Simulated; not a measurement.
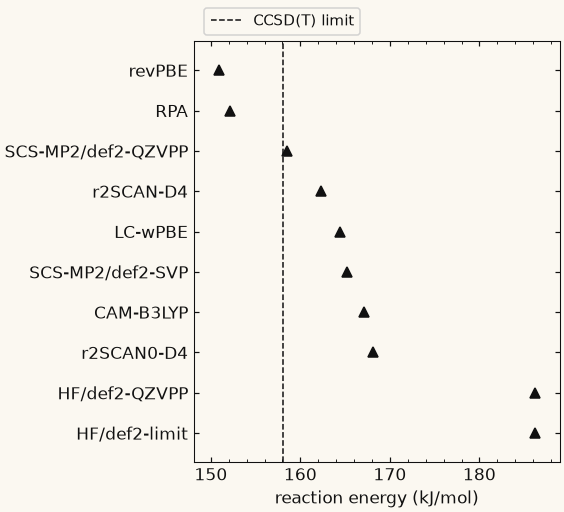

Electronic reaction energy of BNH₂BrCl (NB(Cl)Br) + HfNH₂BrClF ([NH2][Hf]([F])([Cl])[Br]) → BBr₂Cl (ClB(Br)Br) + HfN₂H₄ClF ([NH2][Hf]([NH2])([F])[Cl]) (SMILES in brackets) at several levels (functionals in def2-TZVPP unless a basis is named), isolated molecules at PBE0-D4 triple-zeta geometries, minima by their frequencies, no zero-point or thermal terms. The line is frozen-core CCSD(T) at the basis limit (MP2 extrapolated from triple and quadruple zeta, plus CCSD(T) less MP2 in a smaller set). RPA holds a correlation term that converges slowly with the basis, so part of the distance to the limit is basis error. No dispersion term is added to revPBE, LC-wPBE and CAM-B3LYP. The distance of SCS-MP2/def2-QZVPP and SCS-MP2/def2-SVP to the limit includes basis error. Core potentials past Kr.

> What range do the values span, the line included?

From 150.9 kJ/mol (revPBE) to 186.2 kJ/mol (HF/def2-limit).

> Give the values.

| level | kJ/mol | less CCSD(T) limit |
| --- | --- | --- |
| revPBE | 150.9 | −7.2 |
| RPA | 152.2 | −5.9 |
| SCS-MP2/def2-QZVPP | 158.5 | 0.4 |
| r2SCAN-D4 | 162.3 | 4.2 |
| LC-wPBE | 164.4 | 6.3 |
| SCS-MP2/def2-SVP | 165.2 | 7.1 |
| CAM-B3LYP | 167.1 | 9.0 |
| r2SCAN0-D4 | 168.1 | 10.0 |
| HF/def2-QZVPP | 186.2 | 28.1 |
| HF/def2-limit | 186.2 | 28.1 |
| CCSD(T) limit | 158.1 | 0.0 |

Caveats: no scalar relativity up to krypton; outer-core shells are correlated without core-valence functions, which makes the correlated values less sure; spin-orbit coupling is left out, and with Hf it can shift these values.
